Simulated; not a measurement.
# SnGe2Te3: further runs on a relaxed guess

The task, for SnGe2Te3: get its elastic tensor and locate the band edges and the effective masses.

Method: DFT PBE, scalar-relativistic, plane waves, PAW.

3 further runs of the same task are left out: 1 that didn't finish, 2 set aside as unsound or not needed. Runs told in other sessions of the task aren't counted.

## (1) The system as given

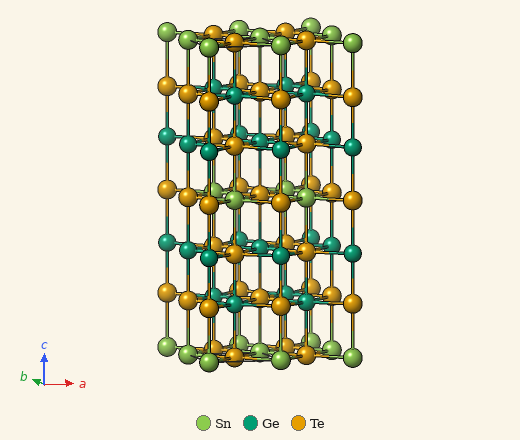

Start, viewed slightly off an axis; tin green, germanium teal, tellurium amber. 2×2×1 cells are drawn. Atoms on the faces are drawn again on the opposite ones. The cell drawn here is the conventional one.

As a file:

```xyz
6
Lattice="-2.1788 2.1788 9.2219 2.1788 -2.1788 9.2219 2.1788 2.1788 -9.2219" Properties=species:S:1:pos:R:3 pbc="T T T"
Sn    0.0000    0.0000    0.0000
Ge    0.0000    0.0000   12.3309
Ge    0.0000    0.0000    6.1129
Te    0.0000    0.0000   15.2731
Te    0.0000    0.0000    9.2219
Te    0.0000    0.0000    3.1706
```

The cell was relaxed beforehand at this level, from a generated guess; it is a trial structure. At a tolerance of 0.02 Å it has space group I4/mmm (No. 139); it has 29.19 Å³/atom, an uncorrected energy of -0.12 eV/atom over the elements and, on its mesh, gap 0.24 eV.

## (2) Elastic constants, atoms relaxed

The input, input.yaml:

```yaml
crystal:
  lattice:
    - [-2.1788581181, 2.1788581181, 9.223961464]
    - [2.1788581181, -2.1788581181, 9.223961464]
    - [2.1788581181, 2.1788581181, -9.223961464]
  atoms:
    - { symbol: Sn, position: [0.0, 0.0, 0.0] }
    - { symbol: Ge, position: [0.6686933449, 0.6686933449, 0.0] }
    - { symbol: Ge, position: [0.3313066551, 0.3313066551, 0.0] }
    - { symbol: Te, position: [0.828056529, 0.828056529, 0.0] }
    - { symbol: Te, position: [0.5, 0.5, 0.0] }
    - { symbol: Te, position: [0.171943471, 0.171943471, 0.0] }
basis:
  ecutwfc: 420
kpoints:
  mp_grid: { grid: [12, 12, 12] }
hamiltonian:
  xc: pbe
scf:
  occupations: { method: gaussian, width: 0.01 }
output:
  forces: true
  stress: true
  eigenvalues: true
elastic:
  mode: relaxed_ion
  stencil: two_point
```

On the command line:

```bash
$ dft run input.yaml --threads 4 --pin off --max-ram 8192MiB --backend cpu --events-out ev --progress --plain --runs-dir out
```

Log:

```text
Warning: RAYON_NUM_THREADS=4 ignored (pool sized by the plan → 4); use --threads N
Engine: dft, aarch64-unknown-linux-gnu
Pseudopotentials: kind: paw
Pseudopotential: Sn, paw, valence charge 14, recommended cutoff 420 eV (normal), Sn.paw
Pseudopotential: Ge, paw, valence charge 14, recommended cutoff 420 eV (normal), Ge.paw
Pseudopotential: Te, paw, valence charge 16, recommended cutoff 420 eV (normal), Te.paw
Functional definition: PBE
  parameter kappa = 0.804
  parameter beta = 0.06672455060314922
  exchange = pbe_x(kappa = kappa, mu = beta*pi^2/3)
  correlation = pbe_c(beta = beta)
Crystal: 6 atoms, lattice volume = 175.160 Å³
Basis set: ecut = 420 eV, 3407 PW (Γ), exchange–correlation on 144×144×144 points (8 copies of the dense FFT grid, shifted against one another)
Bands: 54, of which v1, the nominal top of the filled ones, is band 45 counted from 1 (44 counted from 0)
Symmetry: 16 space group operations
Space group: I4/mmm (ITA 139), of the structure as read, at distance tolerance 5.6e-5 Å
k-points: 163 of 1728
Non-local potential: Sn, projectors of the file, l = 0: 2, l = 1: 2, l = 2: 2, l = 3: 2
Non-local potential: Ge, projectors of the file, l = 0: 2, l = 1: 2, l = 2: 3, l = 3: 1
Non-local potential: Te, projectors of the file, l = 0: 2, l = 1: 2, l = 2: 2, l = 3: 2
PAW form: soft (Blöchl's): semilocal exchange-correlation on the pseudo side does not see the compensation charge
PAW one-centre angular grid: Sn, 590 points (default); XC on 64 Gauss nodes
PAW one-centre angular grid: Ge, 590 points (default); XC on 64 Gauss nodes
PAW one-centre angular grid: Te, 590 points (default); XC on 64 Gauss nodes
Initial density: superposition of atomic densities (neutral atoms: chi_scale 0, normalization atom), corrected by the library's trained network
Initial wavefunctions: pseudopotential atomic-orbital guess
Functional: x = pbe(κ = 0.804, μ = 0.2195149727645171), c = pbe(β = 0.06672455060314922)
SCF iter   1: F=—  HF=-35554.798218 eV  |F-HF|=—  |Δ(HF+E_count)|=         —  Δρ=1.25e-3  dr2=7.93e-3  ethr=1.77e-3  ⟨swp⟩=7.1  Hψ=34812  notcnv=0
preconditioner: auto → Resta (q_TF=auto, 2.442 Å⁻¹)  ε∞=4.6  [insulator: Δε(μ)=0.276 eV  Ē_g=8.094 eV  σ=0.010 eV  W_gap=1.00  n_scr=42 (ndim 8)  ℏωp=15.4 eV  f_vac=0.009  D(μ)=0.00/eV (n_scr^D=0)  ε∞_Penn≈4.6]
SCF iter   2: F=—  HF=-35554.793939 eV  |F-HF|=—  |Δ(HF+E_count)|=   4.28e-3  Δρ=6.63e-4  dr2=1.28e-3  ethr=8.81e-6  ⟨swp⟩=3.5  Hψ=19554  notcnv=0  defer=466
SCF iter   3: F=—  HF=-35554.793876 eV  |F-HF|=—  |Δ(HF+E_count)|=   6.22e-5  Δρ=2.24e-4  dr2=1.43e-4  ethr=1.42e-6  ⟨swp⟩=2.0  Hψ=12282  notcnv=0  defer=466
SCF iter   4: F=—  HF=-35554.793888 eV  |F-HF|=—  |Δ(HF+E_count)|=   1.14e-5  Δρ=7.44e-5  dr2=9.64e-6  ethr=1.58e-7  ⟨swp⟩=2.0  Hψ=10529  notcnv=0  defer=466
SCF iter   5: F=—  HF=-35554.793900 eV  |F-HF|=—  |Δ(HF+E_count)|=   1.20e-5  Δρ=1.58e-5  dr2=4.71e-7  ethr=1.07e-8  ⟨swp⟩=2.0  Hψ=15671  notcnv=0  defer=466
SCF iter   6: F=—  HF=-35554.793905 eV  |F-HF|=—  |Δ(HF+E_count)|=   4.89e-6  Δρ=5.52e-6  dr2=5.84e-8  ethr=5.24e-10  ⟨swp⟩=2.0  Hψ=15671  notcnv=0  defer=466
SCF iter   7: F=—  HF=-35554.793905 eV  |F-HF|=—  |Δ(HF+E_count)|=   2.67e-8  Δρ=1.90e-6  dr2=5.14e-9  ethr=6.49e-11  ⟨swp⟩=2.0  Hψ=13226  notcnv=0  defer=466
SCF iter   8: F=—  HF=-35554.793905 eV  |F-HF|=—  |Δ(HF+E_count)|=  4.15e-10  Δρ=7.93e-7  dr2=9.52e-10  ethr=5.71e-12  ⟨swp⟩=2.0  Hψ=13226  notcnv=0  defer=466
SCF iter   9: F=—  HF=-35554.793905 eV  |F-HF|=—  |Δ(HF+E_count)|=  1.16e-10  Δρ=2.35e-7  dr2=1.12e-10  ethr=1.06e-12  ⟨swp⟩=2.0  Hψ=13226  notcnv=0  defer=466
SCF iter  10: F=—  HF=-35554.793905 eV  |F-HF|=—  |Δ(HF+E_count)|=  1.53e-10  Δρ=5.89e-8  dr2=8.65e-12  ethr=1.24e-13 (applied; sched 1.00e-12)  ⟨swp⟩=2.0  Hψ=10781  notcnv=0  defer=466
SCF iter  11: F=—  HF=-35554.793905 eV  |F-HF|=—  |Δ(HF+E_count)|=    0.00e0  Δρ=1.41e-8  dr2=8.30e-13  ethr=9.61e-15 (applied; sched 1.00e-12)  ⟨swp⟩=2.0  Hψ=10781  notcnv=0  defer=466
SCF iter  12: F=-35554.793905 eV  HF=-35554.793905 eV  |F-HF|=0.00e0  |Δ(HF+E_count)|=  7.28e-12  Δρ=5.01e-9  dr2=6.56e-14  ethr=1.00e-12  ⟨swp⟩=10.1  Hψ=39081  notcnv=0
SCF 1 converged in 12 iterations: F = -35554.793905 eV  dr2 = 6.56e-14
relax step   1: F+E_penalty+E_count = -35554.79390461 eV  Δ(F+E_penalty+E_count) = +0.000e0 eV  max|allowed force component| = 5.782e-4 eV/Å  Δτ_max = 0.0000 Å  (12 SCF iters, accepted)
Initial density: handed on by an earlier stage of this run
Initial wavefunctions: pseudopotential atomic-orbital guess (no wavefunctions were taken with the density)
iter 1 solved again at ethr=2.50e-6 eV; its pass at ethr=3.10e-3 eV (dr2=2.25e-3 eV) is discarded
SCF iter   1: F=—  HF=-35554.794752 eV  |F-HF|=—  |Δ(HF+E_count)|=         —  Δρ=1.54e-3  dr2=2.14e-3  ethr=2.50e-6  ⟨swp⟩=3.0  Hψ=53728  notcnv=0
preconditioner: auto → Resta (q_TF=auto, 2.442 Å⁻¹)  ε∞=4.6  [insulator: Δε(μ)=0.241 eV  Ē_g=8.088 eV  σ=0.010 eV  W_gap=1.00  n_scr=42 (ndim 8)  ℏωp=15.4 eV  f_vac=0.009  D(μ)=0.00/eV (n_scr^D=0)  ε∞_Penn≈4.6]
SCF iter   2: F=—  HF=-35554.793980 eV  |F-HF|=—  |Δ(HF+E_count)|=   7.71e-4  Δρ=6.48e-4  dr2=3.13e-4  ethr=2.38e-6  ⟨swp⟩=2.0  Hψ=17594  notcnv=0
SCF iter   3: F=—  HF=-35554.793885 eV  |F-HF|=—  |Δ(HF+E_count)|=   9.58e-5  Δρ=5.83e-5  dr2=1.61e-6  ethr=3.48e-7  ⟨swp⟩=2.0  Hψ=17564  notcnv=0
SCF iter   4: F=—  HF=-35554.793905 eV  |F-HF|=—  |Δ(HF+E_count)|=   1.99e-5  Δρ=1.25e-5  dr2=3.17e-7  ethr=1.79e-9  ⟨swp⟩=2.0  Hψ=16137  notcnv=0
SCF iter   5: F=—  HF=-35554.793905 eV  |F-HF|=—  |Δ(HF+E_count)|=   2.20e-7  Δρ=4.62e-6  dr2=3.18e-8  ethr=3.52e-10  ⟨swp⟩=2.0  Hψ=16137  notcnv=0
SCF iter   6: F=—  HF=-35554.793905 eV  |F-HF|=—  |Δ(HF+E_count)|=   1.88e-8  Δρ=1.28e-6  dr2=2.46e-9  ethr=3.53e-11  ⟨swp⟩=2.0  Hψ=13685  notcnv=0
SCF iter   7: F=—  HF=-35554.793905 eV  |F-HF|=—  |Δ(HF+E_count)|=  5.24e-10  Δρ=4.45e-7  dr2=4.60e-10  ethr=2.74e-12  ⟨swp⟩=2.0  Hψ=13534  notcnv=0
SCF iter   8: F=—  HF=-35554.793905 eV  |F-HF|=—  |Δ(HF+E_count)|=  1.67e-10  Δρ=1.17e-7  dr2=3.24e-11  ethr=5.11e-13 (applied; sched 1.00e-12)  ⟨swp⟩=2.0  Hψ=11203  notcnv=0
SCF iter   9: F=—  HF=-35554.793905 eV  |F-HF|=—  |Δ(HF+E_count)|=  1.46e-11  Δρ=2.71e-8  dr2=1.26e-12  ethr=3.60e-14 (applied; sched 1.00e-12)  ⟨swp⟩=2.0  Hψ=14507  notcnv=0
SCF iter  10: F=-35554.793905 eV  HF=-35554.793905 eV  |F-HF|=7.28e-12  |Δ(HF+E_count)|=    0.00e0  Δρ=6.94e-9  dr2=9.75e-14  ethr=1.00e-12  ⟨swp⟩=5.0  Hψ=30056  notcnv=0
SCF 2 converged in 10 iterations: F = -35554.793905 eV  dr2 = 9.75e-14
relax step   2: F+E_penalty+E_count = -35554.79390474 eV  Δ(F+E_penalty+E_count) = -1.281e-7 eV  max|allowed force component| = 4.827e-4 eV/Å  Δτ_max = 0.0002 Å  (10 SCF iters, accepted)
Initial wavefunctions: those handed on with the density
iter 1 solved again at ethr=1.07e-11 eV; its pass at ethr=3.10e-3 eV (dr2=9.60e-9 eV) is discarded
SCF iter   1: F=—  HF=-35554.793899 eV  |F-HF|=—  |Δ(HF+E_count)|=         —  Δρ=1.94e-6  dr2=9.54e-9  ethr=1.07e-11  ⟨swp⟩=2.4  Hψ=27564  notcnv=0
preconditioner: auto → Resta (q_TF=auto, 2.442 Å⁻¹)  ε∞=4.6  [insulator: Δε(μ)=0.239 eV  Ē_g=8.088 eV  σ=0.010 eV  W_gap=1.00  n_scr=42 (ndim 8)  ℏωp=15.4 eV  f_vac=0.009  D(μ)=0.00/eV (n_scr^D=0)  ε∞_Penn≈4.6]
SCF iter   2: F=—  HF=-35554.793905 eV  |F-HF|=—  |Δ(HF+E_count)|=   5.69e-6  Δρ=1.08e-6  dr2=2.20e-9  ethr=1.06e-11  ⟨swp⟩=2.1  Hψ=12459  notcnv=0
SCF iter   3: F=—  HF=-35554.793905 eV  |F-HF|=—  |Δ(HF+E_count)|=  2.33e-10  Δρ=2.14e-7  dr2=6.67e-11  ethr=2.45e-12  ⟨swp⟩=2.1  Hψ=10215  notcnv=0
SCF iter   4: F=—  HF=-35554.793905 eV  |F-HF|=—  |Δ(HF+E_count)|=    0.00e0  Δρ=6.74e-8  dr2=8.09e-12  ethr=7.42e-14 (applied; sched 1.00e-12)  ⟨swp⟩=2.0  Hψ=13229  notcnv=0  defer=176
SCF iter   5: F=—  HF=-35554.793905 eV  |F-HF|=—  |Δ(HF+E_count)|=  1.46e-11  Δρ=1.69e-8  dr2=6.31e-13  ethr=8.99e-15 (applied; sched 1.00e-12)  ⟨swp⟩=2.0  Hψ=13229  notcnv=0  defer=458
SCF iter   6: F=-35554.793905 eV  HF=-35554.793905 eV  |F-HF|=7.28e-12  |Δ(HF+E_count)|=    0.00e0  Δρ=4.73e-9  dr2=4.60e-14  ethr=1.00e-12  ⟨swp⟩=5.0  Hψ=30654  notcnv=0
SCF 3 converged in 6 iterations: F = -35554.793905 eV  dr2 = 4.60e-14
relax step   3: F+E_penalty+E_count = -35554.79390479 eV  Δ(F+E_penalty+E_count) = -4.880e-8 eV  max|allowed force component| = 1.539e-6 eV/Å  Δτ_max = 0.0001 Å  (6 SCF iters, accepted)
[... from here on, the SCF cycles and remarks between the steps are left out ...]
relax step   1: F+E_penalty+E_count = -35554.79370562 eV  Δ(F+E_penalty+E_count) = +0.000e0 eV  max|allowed force component| = 4.239e-4 eV/Å  Δτ_max = 0.0000 Å  (12 SCF iters, accepted)
relax step   2: F+E_penalty+E_count = -35554.79370573 eV  Δ(F+E_penalty+E_count) = -1.180e-7 eV  max|allowed force component| = 2.842e-5 eV/Å  Δτ_max = 0.0002 Å  (7 SCF iters, accepted)
relax step   1: F+E_penalty+E_count = -35554.79370938 eV  Δ(F+E_penalty+E_count) = +0.000e0 eV  max|allowed force component| = 4.215e-4 eV/Å  Δτ_max = 0.0000 Å  (12 SCF iters, accepted)
relax step   2: F+E_penalty+E_count = -35554.79370946 eV  Δ(F+E_penalty+E_count) = -7.689e-8 eV  max|allowed force component| = 4.229e-4 eV/Å  Δτ_max = 0.0002 Å  (7 SCF iters, accepted)
relax step   3: F+E_penalty+E_count = -35554.79370949 eV  Δ(F+E_penalty+E_count) = -3.757e-8 eV  max|allowed force component| = 2.297e-5 eV/Å  Δτ_max = 0.0001 Å  (6 SCF iters, accepted)
relax step   1: F+E_penalty+E_count = -35554.79360767 eV  Δ(F+E_penalty+E_count) = +0.000e0 eV  max|allowed force component| = 6.874e-3 eV/Å  Δτ_max = 0.0000 Å  (12 SCF iters, accepted)
relax step   2: F+E_penalty+E_count = -35554.79362511 eV  Δ(F+E_penalty+E_count) = -1.743e-5 eV  max|allowed force component| = 1.666e-3 eV/Å  Δτ_max = 0.0018 Å  (9 SCF iters, accepted)
relax step   3: F+E_penalty+E_count = -35554.79362620 eV  Δ(F+E_penalty+E_count) = -1.091e-6 eV  max|allowed force component| = 1.542e-5 eV/Å  Δτ_max = 0.0006 Å  (8 SCF iters, accepted)
iter 1 solved again at ethr=1.00e-12 eV; its pass at ethr=3.10e-3 eV (dr2=2.25e-12 eV) is discarded
SCF iter   1: F=—  HF=-35554.793623 eV  |F-HF|=—  |Δ(HF+E_count)|=         —  Δρ=5.83e-8  dr2=2.95e-12  ethr=1.00e-12  ⟨swp⟩=2.5  Hψ=32672  notcnv=0
SCF iter   2: F=—  HF=-35554.793626 eV  |F-HF|=—  |Δ(HF+E_count)|=   3.12e-6  Δρ=2.74e-8  dr2=1.12e-12  ethr=3.28e-15 (applied; sched 1.00e-12)  ⟨swp⟩=3.3  Hψ=22787  notcnv=0
SCF iter   3: F=—  HF=-35554.793626 eV  |F-HF|=—  |Δ(HF+E_count)|=  1.46e-11  Δρ=1.86e-8  dr2=3.86e-13  ethr=1.24e-15 (applied; sched 1.00e-12)  ⟨swp⟩=1.4  Hψ=8885  notcnv=0
SCF iter   4: F=-35554.793626 eV  HF=-35554.793626 eV  |F-HF|=1.46e-11  |Δ(HF+E_count)|=  7.28e-12  Δρ=9.14e-9  dr2=6.95e-14  ethr=1.00e-12  ⟨swp⟩=3.0  Hψ=31554  notcnv=0
SCF 15 converged in 4 iterations: F = -35554.793626 eV  dr2 = 6.95e-14
iter 1 solved again at ethr=1.54e-5 eV; its pass at ethr=3.10e-3 eV (dr2=1.39e-2 eV) is discarded
SCF iter   1: F=—  HF=-35554.798265 eV  |F-HF|=—  |Δ(HF+E_count)|=         —  Δρ=3.79e-3  dr2=1.25e-2  ethr=1.54e-5  ⟨swp⟩=2.8  Hψ=48993  notcnv=0
preconditioner: auto → Resta (q_TF=auto, 2.441 Å⁻¹)  ε∞=4.6  [insulator: Δε(μ)=0.245 eV  Ē_g=8.078 eV  σ=0.010 eV  W_gap=1.00  n_scr=42 (ndim 8)  ℏωp=15.4 eV  f_vac=0.009  D(μ)=0.00/eV (n_scr^D=0)  ε∞_Penn≈4.6]
SCF iter   2: F=—  HF=-35554.794629 eV  |F-HF|=—  |Δ(HF+E_count)|=   3.64e-3  Δρ=1.79e-3  dr2=2.92e-3  ethr=1.39e-5  ⟨swp⟩=3.1  Hψ=17497  notcnv=0
SCF iter   3: F=—  HF=-35554.793671 eV  |F-HF|=—  |Δ(HF+E_count)|=   9.58e-4  Δρ=3.23e-4  dr2=1.53e-4  ethr=3.24e-6  ⟨swp⟩=2.1  Hψ=15171  notcnv=0
SCF iter   4: F=—  HF=-35554.793603 eV  |F-HF|=—  |Δ(HF+E_count)|=   6.82e-5  Δρ=8.22e-5  dr2=1.26e-5  ethr=1.70e-7  ⟨swp⟩=2.2  Hψ=15842  notcnv=0
SCF iter   5: F=—  HF=-35554.793607 eV  |F-HF|=—  |Δ(HF+E_count)|=   3.70e-6  Δρ=3.76e-5  dr2=2.36e-6  ethr=1.40e-8  ⟨swp⟩=2.0  Hψ=13685  notcnv=0
SCF iter   6: F=—  HF=-35554.793612 eV  |F-HF|=—  |Δ(HF+E_count)|=   5.31e-6  Δρ=7.03e-6  dr2=1.63e-7  ethr=2.63e-9  ⟨swp⟩=2.0  Hψ=10742  notcnv=0
SCF iter   7: F=—  HF=-35554.793612 eV  |F-HF|=—  |Δ(HF+E_count)|=   4.81e-8  Δρ=2.26e-6  dr2=1.72e-8  ethr=1.82e-10  ⟨swp⟩=2.0  Hψ=11246  notcnv=0
SCF iter   8: F=—  HF=-35554.793612 eV  |F-HF|=—  |Δ(HF+E_count)|=   7.25e-9  Δρ=5.46e-7  dr2=6.33e-10  ethr=1.91e-11  ⟨swp⟩=2.0  Hψ=16137  notcnv=0
SCF iter   9: F=—  HF=-35554.793612 eV  |F-HF|=—  |Δ(HF+E_count)|=  4.73e-10  Δρ=1.65e-7  dr2=6.88e-11  ethr=7.03e-13 (applied; sched 1.00e-12)  ⟨swp⟩=2.0  Hψ=16137  notcnv=0
SCF iter  10: F=—  HF=-35554.793612 eV  |F-HF|=—  |Δ(HF+E_count)|=  3.64e-11  Δρ=5.69e-8  dr2=6.13e-12  ethr=7.64e-14 (applied; sched 1.00e-12)  ⟨swp⟩=2.6  Hψ=15920  notcnv=0
SCF iter  11: F=—  HF=-35554.793612 eV  |F-HF|=—  |Δ(HF+E_count)|=    0.00e0  Δρ=2.08e-8  dr2=9.74e-13  ethr=6.81e-15 (applied; sched 1.00e-12)  ⟨swp⟩=2.0  Hψ=16145  notcnv=0
SCF iter  12: F=—  HF=-35554.793612 eV  |F-HF|=—  |Δ(HF+E_count)|=    0.00e0  Δρ=6.44e-9  dr2=1.05e-13  ethr=1.08e-15 (applied; sched 1.00e-12)  ⟨swp⟩=2.0  Hψ=16153  notcnv=0
SCF iter  13: F=-35554.793612 eV  HF=-35554.793612 eV  |F-HF|=7.28e-12  |Δ(HF+E_count)|=    0.00e0  Δρ=1.20e-9  dr2=2.85e-15  ethr=1.00e-12  ⟨swp⟩=4.0  Hψ=26923  notcnv=0
SCF 16 converged in 13 iterations: F = -35554.793612 eV  dr2 = 2.85e-15
relax step   1: F+E_penalty+E_count = -35554.79361227 eV  Δ(F+E_penalty+E_count) = +0.000e0 eV  max|allowed force component| = 6.757e-3 eV/Å  Δτ_max = 0.0000 Å  (13 SCF iters, accepted)
iter 1 solved again at ethr=6.92e-9 eV; its pass at ethr=3.10e-3 eV (dr2=6.22e-6 eV) is discarded
SCF iter   1: F=—  HF=-35554.793623 eV  |F-HF|=—  |Δ(HF+E_count)|=         —  Δρ=3.68e-5  dr2=6.25e-6  ethr=6.92e-9  ⟨swp⟩=2.1  Hψ=27198  notcnv=0  defer=467
preconditioner: auto → Resta (q_TF=auto, 2.441 Å⁻¹)  ε∞=4.6  [insulator: Δε(μ)=0.244 eV  Ē_g=8.079 eV  σ=0.010 eV  W_gap=1.00  n_scr=42 (ndim 8)  ℏωp=15.4 eV  f_vac=0.009  D(μ)=0.00/eV (n_scr^D=0)  ε∞_Penn≈4.6]
SCF iter   2: F=—  HF=-35554.793630 eV  |F-HF|=—  |Δ(HF+E_count)|=   6.72e-6  Δρ=2.04e-5  dr2=1.12e-6  ethr=6.92e-9  ⟨swp⟩=2.0  Hψ=9412  notcnv=0  defer=467
Step cancelled. What follows is not a result of the run: it is the report of the last solve that finished, which converged after 13 SCF iterations.
Free energy (F): -35554.793612 eV
Harris-Foulkes:  -35554.793612 eV  (|F-HF|=7.28e-12)
Internal energy: -35554.793612 eV  (E = F + TS)
E sigma→0 (E₀):  -35554.793612 eV
Fermi energy:    9.205225 eV
--- Per-component energies (eV) ---
  E_band       = -1172.994358
  E_kinetic    = 942.889239
  E_local      = -9343.308432  (includes V_loc(G=0)·N_el)
  E_nonlocal   = -136.921595
  E_hartree    = 4997.979527
  E_xc         = -905.466621
  E_vxc        = -535.365115  (∫ρ·V_xc dr)
  E_paw        = -22149.309016  (= ΣΔE_a)
  E_vpaw       = -2096.247531  (= ΣTr[D̂ρ^β])
  E_aug_tail   = 0.000024  (compensation charges beyond the density's cutoff)
  E_ewald      = -8960.656739
  E_smearing   = -0.000000  (= −TS)
  E_closure    = -0.000000  (closes the sum)
  Σ components = -35554.793612   (vs F -35554.793612, Δ=0.00e0)
--- Forces (eV/Å), atoms counted from 1 ---
  atom   1  Sn     0.00000000     0.00000000     0.00000000
  atom   2  Ge     0.00000000    -0.00000000     0.00675672
  atom   3  Ge     0.00000000     0.00000000    -0.00675672
  atom   4  Te     0.00000000    -0.00000000    -0.00348170
  atom   5  Te     0.00000000     0.00000000     0.00000000
  atom   6  Te    -0.00000000    -0.00000000     0.00348170
  max |Σ_I F_I| component: 8.67e-19 eV/Å
End of that report.
Error: SIGTERM received: cancelled by the caller after 2 completed SCF iterations
```

Run time: 7 min. Hardware: 4 threads of Arm Neoverse V2, shared host.

Time ran out before the run ended; nothing from it is used below.

(Continued in part 2 of 2.)
